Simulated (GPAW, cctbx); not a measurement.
# Structure factors of LiO₂ by PBE, LDA, RPBE and r²SCAN

LiO₂ (space group Fm3̄m, No. 225), with a = 4.674 Å. The same cell was run with PBE, LDA, RPBE and r²SCAN in GPAW, and the bars show how far three structure factors of the conventional cell lie from those by PBE. The cell and the atoms were relaxed with PBE first. Core electrons are frozen as in free atoms, for r²SCAN as in those by PBE.

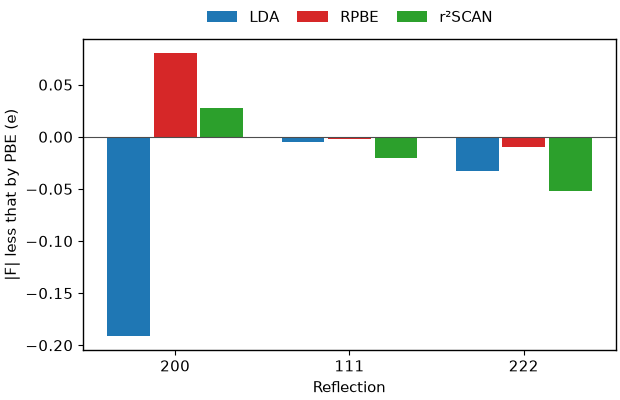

```
functional  F(200) (e)  F(111) (e)  F(222) (e)
       PBE      36.688       7.361      20.786
       LDA      36.497       7.356      20.753
      RPBE      36.768       7.359      20.776
    r²SCAN      36.716       7.341      20.734
```

The largest difference is −0.191 e, by LDA on 200. For comparison, bonding itself changes |F| of 200 by 0.664 e with PBE, so the functional matters on that scale. The run says nothing on whether this crystal structure is the stable one.

Values given without a source come from calculations.

What the underlying runs cost (LiO2), on shared hosts:

| program | run | level | atoms | k-mesh | cutoff | hardware | runs | wall time |
| --- | --- | --- | --- | --- | --- | --- | --- | --- |
| GPAW | SCF and density | PBE | 3 | 7×7×7 | 550 eV | 4 MPI ranks of Arm Neoverse V2 | 1 | 3.7 s |
| GPAW | SCF and density | LDA | 3 | 7×7×7 | 550 eV | 4 MPI ranks of Arm Neoverse V2 | 1 | 3.6 s |
| cctbx | structure factors | – | – | – | – | 1 thread of Arm Neoverse V2 | 2 | 0.24 s each |
| GPAW | SCF and density | RPBE | 3 | 7×7×7 | 550 eV | 4 MPI ranks of Arm Neoverse V2 | 1 | 3.8 s |
| GPAW | SCF and density | r2SCAN | 3 | 7×7×7 | 550 eV | 4 MPI ranks of Arm Neoverse V2 | 1 | 5.7 s |

Each time is that of one step. Some steps read the files of earlier runs, which need not all be listed here.
